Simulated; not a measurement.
# BaHfO₃: Seebeck coefficient, conductivity and power factor with electrons

BaHfO₃ in the cubic space group Pm3̄m, with a = 4.121 Å, at 300 K. Bands from the unnamed code (LDA, 12 × 12 × 12 k-points) were interpolated to a fine mesh. The Boltzmann equation is solved for rigid bands with a constant relaxation time τ. The cell was relaxed with the same functional.

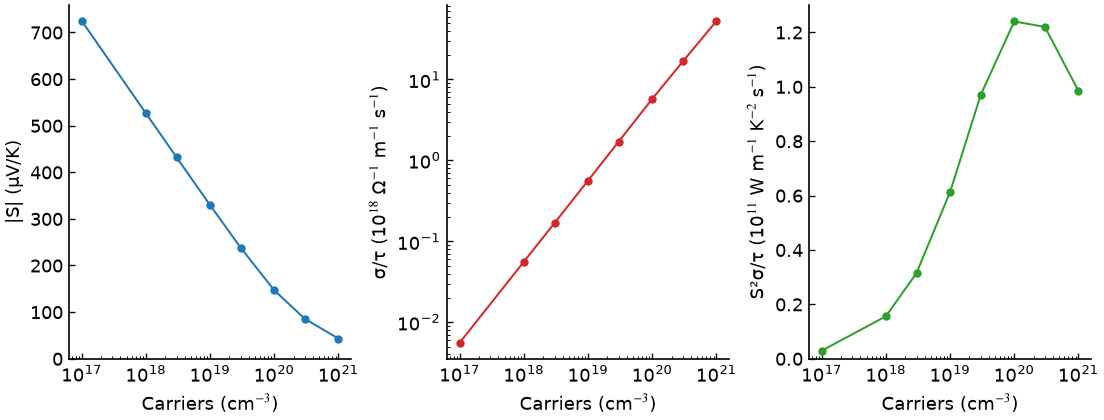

More electrons conduct better but lower |S|; S²σ weighs the two. Of the dopings shown, 10²⁰ cm⁻³ gives the largest S²σ/τ, 1.24 × 10¹¹ W m⁻¹ K⁻² s⁻¹, with |S| = 147 µV/K. To turn this into a power factor one needs τ, which these bands don't give: with τ = 10 fs it would be 12 µW cm⁻¹ K⁻². Dopants may not dissolve in such amounts. The runs have no spin–orbit coupling.

Values given without a source come from calculations.

Wall times in the study that this comes from, which may hold more runs than are used here (unnamed code, LDA, BaHfO3, 5 atoms, cutoff 420 eV), all on 4 threads of Intel Xeon Platinum 8488C (Sapphire Rapids), shared host:

| run | k-mesh | dense mesh | runs | wall time |
| --- | --- | --- | --- | --- |
| SCF | 4×4×4 | – | 1 | 0.57 s |
| cell relaxation | 6×6×6 | – | 3 | 2.2 to 3.7 s each |
| SCF | 6×6×6 | – | 1 | 0.55 s |
| SCF, dense-mesh levels and bands, from a saved state | 6×6×6 | 12×12×12 | 1 | 2.8 s |
| SCF and states at listed k-points, from a saved state | 6×6×6 | – | 1 | 3.5 s |
